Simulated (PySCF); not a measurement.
Input

```
{"job": {"kind": "nmr", "xc": "PBE0", "basis": "pcSseg-1"}, "charge": 0, "multiplicity": 1}
C      4.504027    -0.458020     0.180966
C      3.327521    -0.657598     0.324271
Si     1.514400    -0.969984     0.546316
C      0.668428     0.470188    -0.322498
C     -0.646447     0.628049    -0.396821
S     -1.796562    -0.500314     0.313698
Si    -3.652542     0.443894    -0.229226
H      5.533917    -0.280408     0.054067
H      1.207951    -0.977612     1.981228
H      1.173516    -2.247398    -0.090060
H      1.281264     1.226524    -0.796054
H     -1.111373     1.464624    -0.902137
H     -4.656146    -0.439781     0.332100
H     -3.656232     1.779656     0.358375
H     -3.696136     0.526169    -1.685518
```

Command:

```sh
OMP_NUM_THREADS=1 python probes_run.py task.json out
```

Geometry: GFN2-xTB.

These are results of PBE0/pcSseg-1, SCF density, gas phase, non-relativistic in PySCF 2.14.0, not measurements.

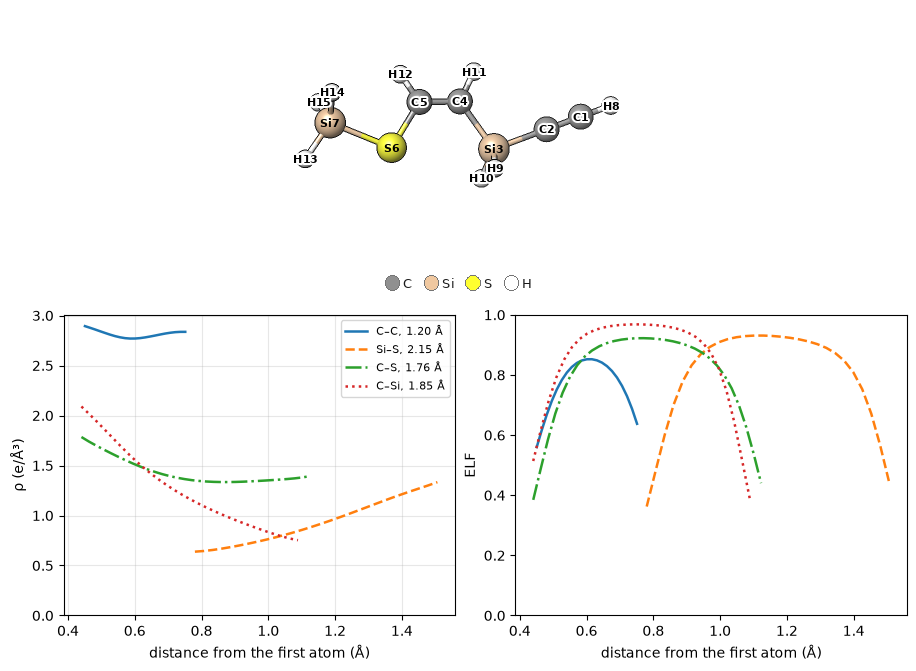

C$_{4}$H$_{8}$SSi$_{2}$ (SMILES C#C[SiH2]/C=C\S[SiH3]). Electron density and ELF along straight lines between neighbouring atoms. The curves leave out the atomic cores. The structure is drawn too.

What kind of bonding do the profiles show?

C–C (1.20 Å): ρ at the midpoint is about 2.8 e/Å³; the ELF peaks at about 0.85 between the atoms: a short, multiple covalent bond.
Si–S (2.15 Å): the density is about 0.83 e/Å³ at the midpoint; the ELF peaks at about 0.95 between the atoms: localised, covalent bonding.
C–S (1.76 Å): ρ is about 1.3 e/Å³ halfway; the ELF peaks at about 0.90 between the atoms, as expected for localised, covalent bonding.
C–Si (1.85 Å): ρ is about 0.92 e/Å³ halfway; the ELF peaks at about 0.95 between the atoms; a covalent bond.

Timing: the PBE0/pcSseg-1 NMR shielding run behind this (15 atoms in its input) took 61 s of wall time on one thread of Arm Neoverse V1, with a peak memory of 0.79 GiB. The host was shared with other jobs, which can slow a run.
